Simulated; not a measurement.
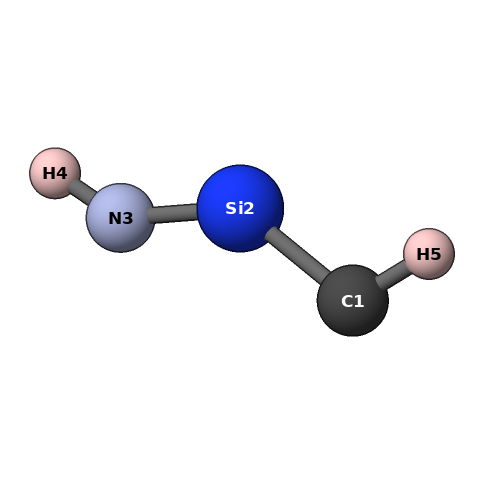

The questions are on Mulliken charges. Charge +1, singlet. Computed geometry: PBE0-D4/def2-TZVP optimisation. No frequency run is at hand to confirm it as a minimum. Properties computed with RKS PBE0-D4/def2-TZVP.

Give the Mulliken charges atom by atom.

```
atom  value (e)
  C1       0.03
 Si2       0.71
  N3      −0.31
  H4       0.33
  H5       0.25
```

Mulliken values depend strongly on the basis set and can even reverse the polarity of a bond.

Timing: the PBE0-D4/def2-TZVP run behind this (5 atoms in its input) needed 13 s on 2 threads of Intel Xeon Platinum 8488C. The host was shared with other jobs. The program was a development build.
